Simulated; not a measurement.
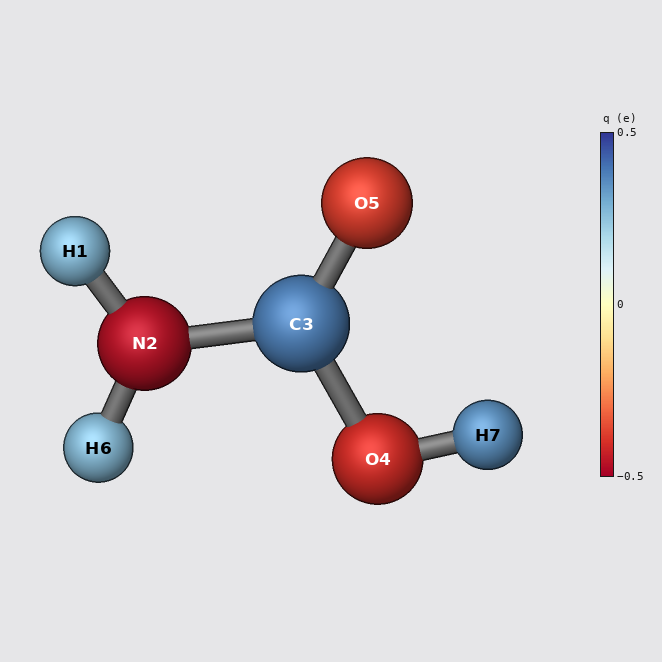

Atoms are coloured by their Mulliken charges. The computed geometry is a stationary point of PBE0-D4/def2-TZVP, a saddle point of order 1. Properties computed with RKS PBE0-D4/def2-TZVP.

Give the Mulliken charges atom by atom.

```csv
atom,value (e)
H1,0.26
N2,−0.46
C3,0.37
O4,−0.40
O5,−0.37
H6,0.26
H7,0.34
```

Mulliken values depend strongly on the basis set and can even reverse the polarity of a bond.

Timing: the PBE0-D4/def2-TZVP vibrational analysis behind this (7 atoms in its input) took 32 s (wall time) on 4 threads of Arm Neoverse V1. The host was shared with other jobs. The program was a development build.
